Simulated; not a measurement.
**Run report: CoSnAu$_{2}$Se$_{4}$, density-of-states calculation (part 1 of 3)**

System: CoSnAu$_{2}$Se$_{4}$ (16 atoms in the cell).
Method: DFT with r2SCAN, PAW plane waves, spin-polarised.

The structure is a cell in which some sites were substituted by a generator. Figures and captions count atoms from 1; the log counts them from 0 in places.

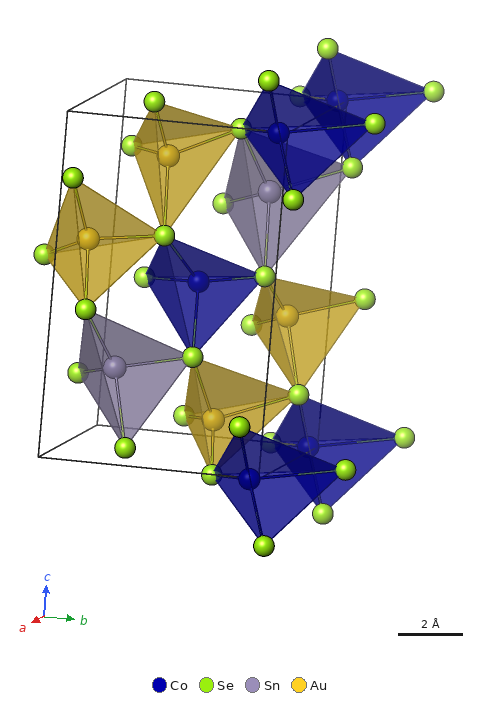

Figure 1. The structure as given in the input (polyhedral view of the cell of the calculation, set on other vectors, seen slightly off an axis; polyhedra are completed across the faces of the cell).

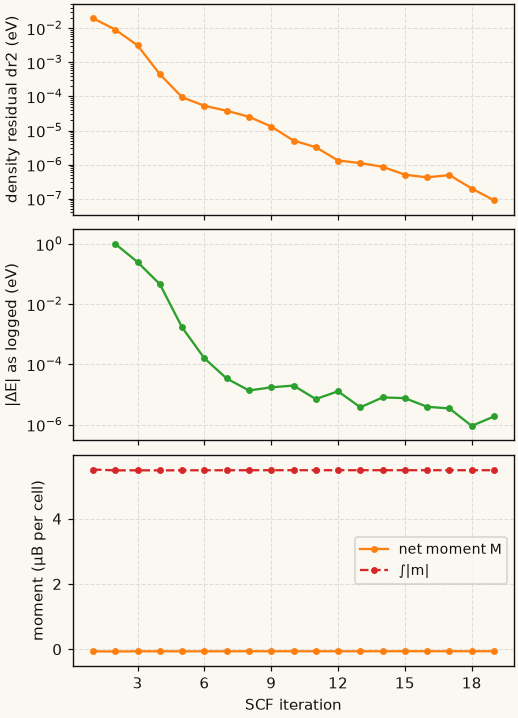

Figure 2. Convergence of the self-consistent field: density residual dr2, size of the energy change and magnetic moment against the SCF iteration. The residual falls almost steadily, with no more than small rises. The net moment stays at −0.1 μB per cell.

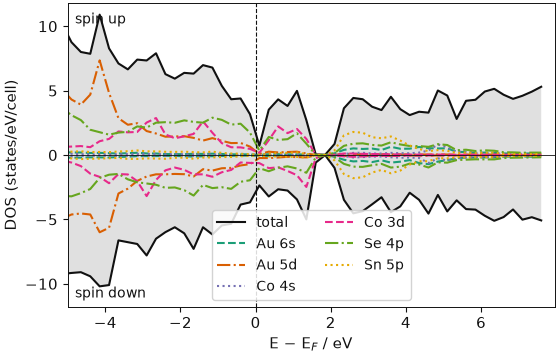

Figure 3. Density of states (projected on Löwdin-orthogonalised atomic shells), with energies from the Fermi level. There are states at the Fermi level: a metal at this level of theory.

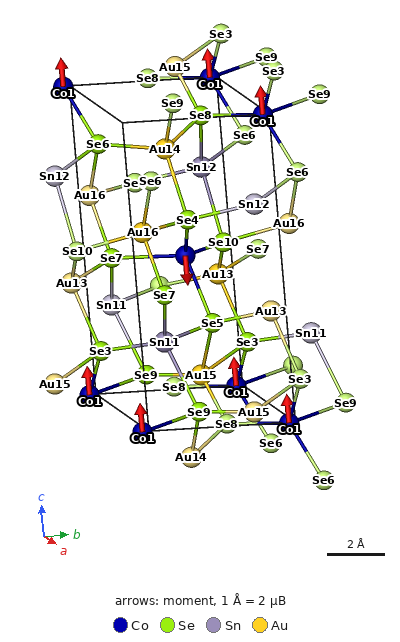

Figure 4. Magnetic moments of the sites as red arrows (ball-and-stick view of the cell of the calculation, set on other vectors, seen slightly off an axis; neighbours outside the cell are drawn fainter; atoms are numbered from 1 in the order of the input); small moments hardly show. The run is collinear, so the axis drawn is arbitrary. Site moments: Co2 (−2.18 μB); Co1 (2.12 μB). They are counted near the atoms and needn't add up to the moment of the cell.

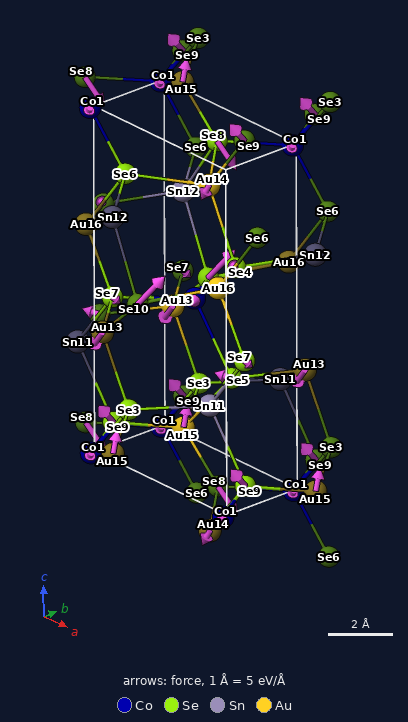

Figure 5. Forces on the atoms as pink arrows (ball-and-stick view of the cell of the calculation, set on other vectors, seen slightly off an axis; neighbours outside the cell are drawn fainter; atoms are numbered from 1 in the order of the input). The largest act on Se10 (7.45 eV/Å); Au13 (5.92 eV/Å); Se8 (5.74 eV/Å); Se9 (5.01 eV/Å), among others. The geometry is not a stationary point of this energy.

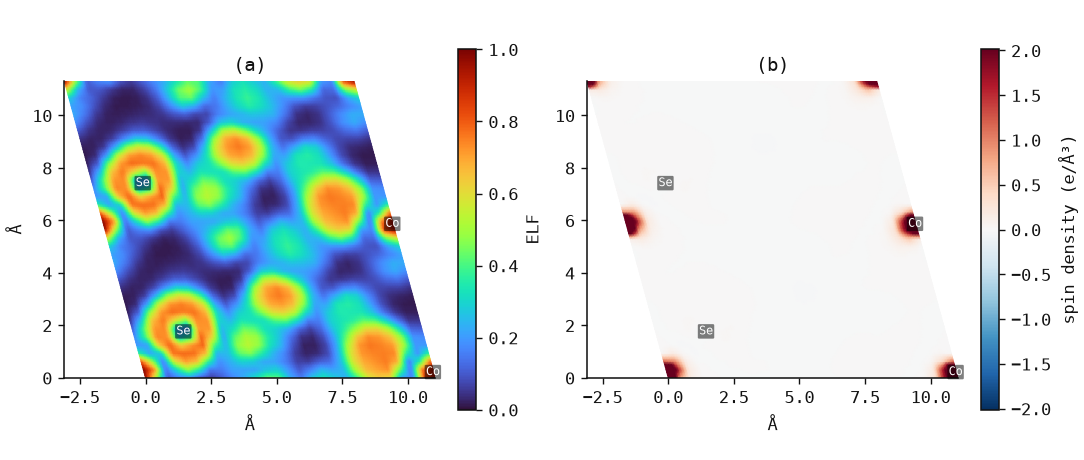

Figure 6. (a) electron localisation function; (b) spin density on the plane of lattice vectors 1 and 2 of the input at fractional height 0.958 along vector 3, 1 × 2 cells, interpolated from points about 0.3 Å apart. The plane passes within 0.2 Å of Co and Se sites. The fields are smooth PAW fields, not the true ones close to the nuclei.

These pictures come from the run below.

Input
```yaml
crystal:
  lattice:
    - [-2.921718, 8.837078, 5.936877]
    - [5.856746, 0.054024, -0.074517]
    - [3.029766, 2.929932, -5.859071]
  atoms:
    - { symbol: Co, position: [0.997242, 0.038867, 0.95756], spin: 3.0 }
    - { symbol: Co, position: [0.491959, 0.958655, 0.523797], spin: -3.0 }
    - { symbol: Se, position: [0.174289, 0.313241, 0.964803] }
    - { symbol: Se, position: [0.652835, 0.394769, 0.441876] }
    - { symbol: Se, position: [0.300828, 0.138987, 0.58739] }
    - { symbol: Se, position: [0.830468, 0.089906, 0.096924] }
    - { symbol: Se, position: [0.442145, 0.878942, 0.16919] }
    - { symbol: Se, position: [0.952386, 0.891479, 0.67945] }
    - { symbol: Se, position: [0.045257, 0.569966, 0.372896] }
    - { symbol: Se, position: [0.520646, 0.626385, 0.806632] }
    - { symbol: Sn, position: [0.251082, 0.4975, 0.245694] }
    - { symbol: Sn, position: [0.746827, 0.516585, 0.755969] }
    - { symbol: Au, position: [0.381984, 0.292218, 0.850757] }
    - { symbol: Au, position: [0.863858, 0.279914, 0.386338] }
    - { symbol: Au, position: [0.086405, 0.740687, 0.608936] }
    - { symbol: Au, position: [0.626804, 0.769926, 0.11191] }
kpoints:
  mp_grid: { grid: [2, 4, 3], shift: [0.5, 0.5, 0.5] }
magnetization:
  spin_polarized: true
scf:
  occupations: { method: fermi_dirac, width: 0.0523 }
  lower_state_search: "off"
  max_iter: 200
hamiltonian:
  pseudopotentials: { kind: paw }
  xc: r2scan
basis:
  ecutwfc: 500
  fft_grid_basis: typed
output:
  forces: true
  stress: true
  eigenvalues: true
  populations: true
  elf: true
  write_potential: true
  volumetric_format: npy
  dos:
    e_range: [-12, 8]
    de: 0.05
    projected: { site_lists: { Au: [Au], Co: [Co], Se: [Se], Sn: [Sn] } }
    method: { smearing: { sigma: 0.1, scheme: gaussian } }
checkpoint:
  read: saved_state
```

The program's output
```
Engine: dft, x86_64-unknown-linux-gnu
Pseudopotentials: kind: paw
Pseudopotential: Co, paw, valence charge 17, recommended cutoff 500 eV (meta_gga), Co.paw
Pseudopotential: Se, paw, valence charge 16, recommended cutoff 500 eV (meta_gga), Se.paw
Pseudopotential: Sn, paw, valence charge 14, recommended cutoff 500 eV (meta_gga), Sn.paw
Pseudopotential: Au, paw, valence charge 19, recommended cutoff 500 eV (meta_gga), Au.paw
Functional definition: r2SCAN
  parameter k0 = 0.174
  parameter k1 = 0.065
  parameter a1 = 4.9479
  exchange = r2scan_x(k0 = k0, k1 = k1, a1 = a1)
  correlation = r2scan_c
Crystal: 16 atoms, lattice volume = 402.441 Å³
Basis set: ecut = 500 eV, 10209 PW (Γ), exchange–correlation on 324×180×216 points (64 copies of the dense FFT grid, shifted against one another)
Bands: 164, of which v1, the nominal top of the filled ones, is band 133 counted from 1 (132 counted from 0)
Symmetry: 1 space group operations
Space group: P1 (ITA 1), of the structure as read, at distance tolerance 7.4e-5 Å
Magnetic group: BNS 1.1 (UNI 1), of the structure as read, at distance tolerance 7.4e-5 Å
k-points: 12 of 24 (time reversal used)
Non-local potential: Co, projectors of the file, l = 0: 3, l = 1: 2, l = 2: 3, l = 3: 1
Non-local potential: Se, projectors of the file, l = 0: 2, l = 1: 2, l = 2: 3, l = 3: 1
Non-local potential: Sn, projectors of the file, l = 0: 2, l = 1: 2, l = 2: 2, l = 3: 2
Non-local potential: Au, projectors of the file, l = 0: 3, l = 1: 2, l = 2: 2, l = 3: 1
PAW form: soft (Blöchl's): semilocal exchange-correlation on the pseudo side does not see the compensation charge
PAW frozen core: Co, regenerated for the run's functional (the file was generated under x = pbe(κ = 0.804, μ = 0.2195149727645171), c = pbe(β = 0.06672455060314922))
PAW frozen core: Se, regenerated for the run's functional (the file was generated under x = pbe(κ = 0.804, μ = 0.2195149727645171), c = pbe(β = 0.06672455060314922))
PAW frozen core: Sn, regenerated for the run's functional (the file was generated under x = pbe(κ = 0.804, μ = 0.2195149727645171), c = pbe(β = 0.06672455060314922))
PAW frozen core: Au, regenerated for the run's functional (the file was generated under x = pbe(κ = 0.804, μ = 0.2195149727645171), c = pbe(β = 0.06672455060314922))
PAW one-centre angular grid: Co, 590 points (default); XC on 160 Gauss nodes
PAW one-centre angular grid: Se, 590 points (default); XC on 160 Gauss nodes
PAW one-centre angular grid: Sn, 590 points (default); XC on 249 of its mesh's 2787 points in the sphere
PAW one-centre angular grid: Au, 590 points (default); XC on 160 Gauss nodes
Initial density: read from a saved state, or passed on in memory by an earlier SCF of this step, an earlier step, the calling program or the single point that the run made first
Starting moments: Σ|m| = 6 μB on 2 of 16 sites; this step starts from the density that it was given
Initial wavefunctions: pseudopotential atomic-orbital guess
Functional: x = r2scan, c = r2scan; τ floored in thin density (d = 2e-4 eV/Å³)
iter 1 solved again at ethr=7.77e-6 eV; its pass at ethr=3.10e-3 eV (dr2=2.07e-2 eV) is discarded
```

Cost: the run behind this (16 atoms in its input) took 3.7 min of wall time on 2 threads (processor not recorded). The program was a development build.
